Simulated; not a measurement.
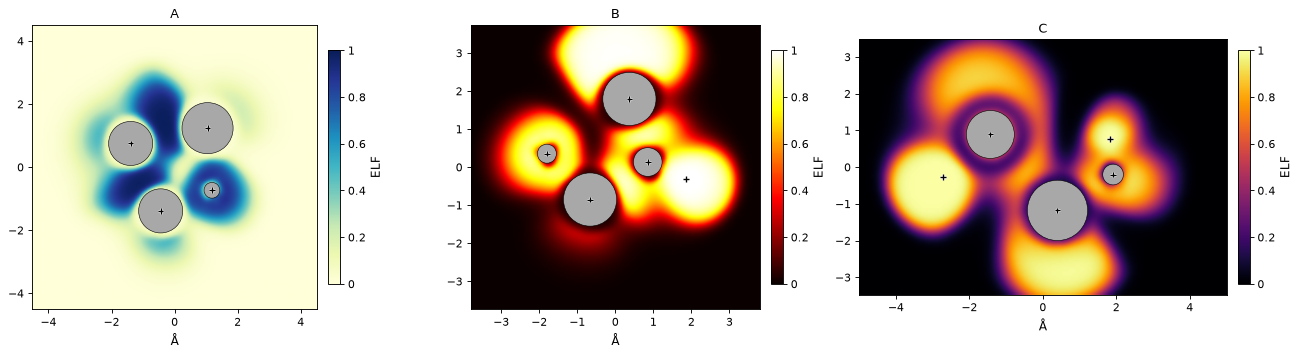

The electron localisation function of 3 systems, each on a plane through atoms (crosses mark nuclei in the plane; grey discs cover the cores).

Theory: isolated molecule in a Gaussian basis; Kohn-Sham density functional theory, functional PBE0.

System 1: GeH2OSb (SMILES [OH][Ge]=[SbH]) (doublet), the molecular plane. Geometry: B3LYP-D3(BJ)/def2-SVP; core potentials replace the inner electrons of Sb.

```xyz
5

Ge   -1.2750   -0.0222   -1.0753
O    -1.8156    0.6305    0.5136
Sb    1.3276   -0.6492   -0.4028
H    -1.1761    0.6457    1.2393
H     1.5840   -1.2207   -2.0135
```

System 2: AlF2H5Si2, the plane of atoms Al1, F3 and Si5. Geometry: B3LYP/6-31G*.

```xyz
10

Al    1.4714   -0.7220   -0.5246
F     1.0921   -2.3256   -0.2589
F     1.2593    0.0397    1.2848
Si   -0.4749    0.7426   -1.0291
Si   -0.1208    1.1184    1.2550
H     2.9526   -0.3519   -0.9458
H    -0.3123    2.0248   -1.7697
H    -1.8487    0.2134   -1.2485
H     0.4614    2.3872    1.7625
H    -1.0118    0.5358    2.2899
```

System 3: CH2F2Si2 (SMILES F[SiH](F)C=[Si]), the plane of atoms Si4, C1 and H7. Geometry: r2SCAN-D4/def2-SVP.

```xyz
7

C    -0.7570    0.2881   -1.1168
F     1.1687    1.1551    0.5009
F     1.2200   -1.4263    0.1472
Si    0.2056   -0.1808    0.3417
Si   -0.2255    1.8655   -1.5793
H    -0.4720   -0.4097    1.6370
H    -1.5255   -0.3552   -1.5633
```

Which map belongs to which system?

Panel A is system 2, AlF2H5Si2: the plane holds Al, F and Si. Si–F (1.75 Å): the ELF peaks at about 0.85 in the valence shell of F, 0.5 Å from its nucleus, and is about 0.60 at the midpoint. Panel B is system 3, CH2F2Si2: the plane holds C, F, Si and H. C–Si (1.73 Å): the ELF peaks at about 0.90 between the atoms; localised, covalent bonding. Panel C is system 1, GeH2OSb: the plane holds Ge, O, Sb and H. Ge–O (1.80 Å): the ELF peaks at about 0.85 in the valence shell of O, 0.6 Å from its nucleus, and is about 0.30 at the midpoint.

Run times: 3 timed runs behind this (inputs of 5 to 10 atoms) took 6 to 11 s of wall time each, on one thread of AMD EPYC 9R45 (Zen 5). Launch command: `dft run input.yaml --threads 1 --pin off --max-ram 2610MiB --events-out events.jsonl --progress --plain --runs-dir runs`. The hosts were shared, so the times are rough. The program was a development build.
